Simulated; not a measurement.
# Band structure of 2H-WSe₂ bilayer, 2H (AA') in an electric field

2H-WSe₂ bilayer, 2H (AA'); a = 3.282 Å in the plane. Computed with PBE (a plane-wave cutoff of 420 eV and 18 × 18 × 1 k-points). The field stands at right angles to the layer. Each panel has its zero at its own valence-band top.

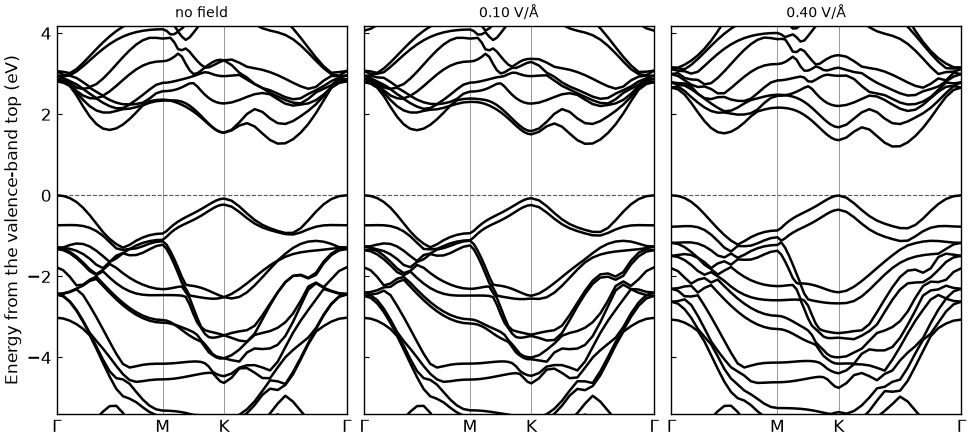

| field | gap on the path (eV) | smallest vertical gap (eV) | valence top | conduction bottom |
| --- | --- | --- | --- | --- |
| no field | 1.28 | 1.62 | Γ | between K and Γ (about 44 % of the way from K) |
| 0.10 V/Å | 1.27 | 1.58 | Γ | between K and Γ (about 44 % of the way from K) |
| 0.40 V/Å | 1.21 | 1.37 | Γ | between K and Γ (about 44 % of the way from K) |

The gap on this path is largest with no field, 1.28 eV, and smallest with 0.40 V/Å, 1.21 eV. PBE as a rule gives too small a gap, so the measured one is probably larger. Spin–orbit coupling is left out.

What the underlying runs cost (PBE-D3(BJ), WSe2, 6 atoms, k-mesh 18×18×1, cutoff 420 eV), all on 4 threads of Intel Xeon at 2.70GHz, shared host:

| run | runs | wall time |
| --- | --- | --- |
| SCF, bands and DOS | 1 | 25 s |
| SCF and bands | 2 | 28 to 31 s each |
